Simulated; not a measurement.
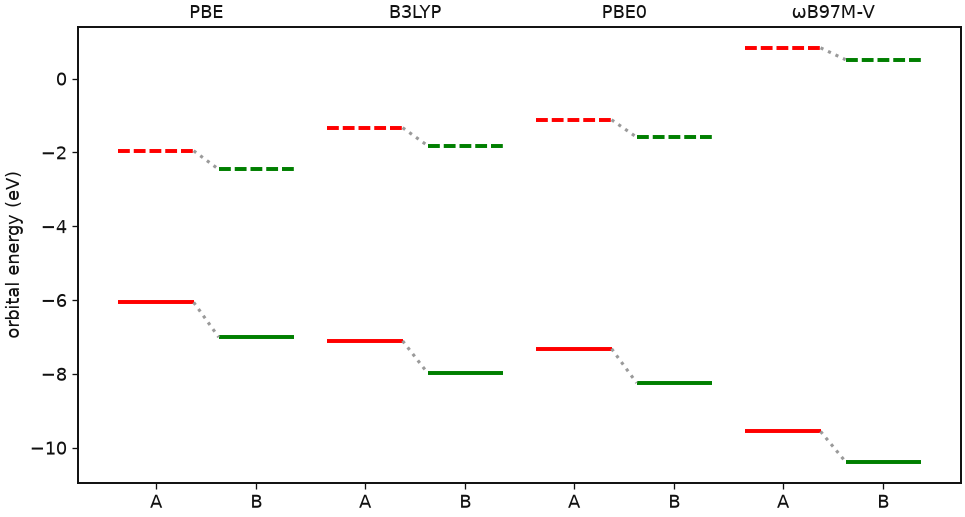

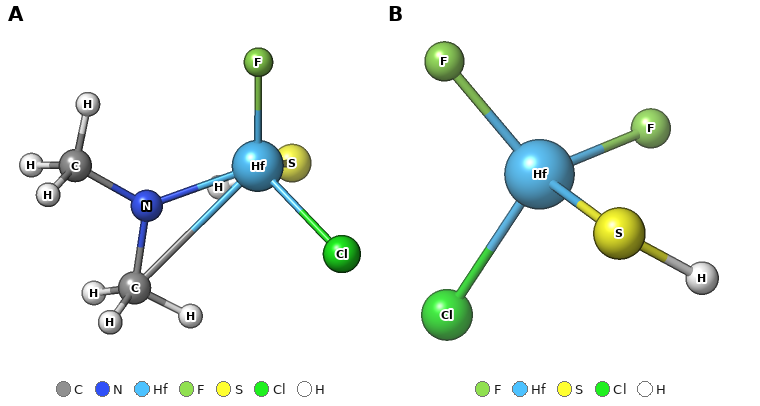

One change: A, C₂H₇ClFHfNS (SMILES C[N](C)[Hf]([F])([SH])[Cl]), becomes B, HfHSClF₂ (SMILES [F][Hf]([F])([SH])[Cl]). C₂H₆N (bound through N) on Hf is replaced by F. HOMO (solid) and LUMO (dashed) computed in def2-TZVPP at PBE0-D4/def2-TZVP geometries, both minima by their frequencies, gas phase. Empty levels above zero depend strongly on the basis.

What does the change do to HOMO and LUMO?

Answer. PBE: the HOMO falls by 0.94 eV, the LUMO falls by 0.50 eV, and the separation goes from 4.11 to 4.55 eV. B3LYP: the HOMO falls by 0.87 eV, the LUMO falls by 0.49 eV, and the separation goes from 5.78 to 6.16 eV. PBE0: the HOMO falls by 0.93 eV, the LUMO falls by 0.47 eV, and the separation goes from 6.20 to 6.66 eV. ωB97M-V: the HOMO falls by 0.83 eV, the LUMO falls by 0.32 eV, and the separation goes from 10.39 to 10.90 eV.

Do the functionals agree on the effect?

Answer. They agree on the direction for both levels; the HOMO shift lies between −0.94 and −0.83 eV and the LUMO shift between −0.50 and −0.32 eV, while the separations themselves differ by up to 6.3 eV between functionals.

Caveats: core potentials past krypton; spin-orbit coupling is left out, and with Hf it can shift these values; one conformer of each flexible molecule.
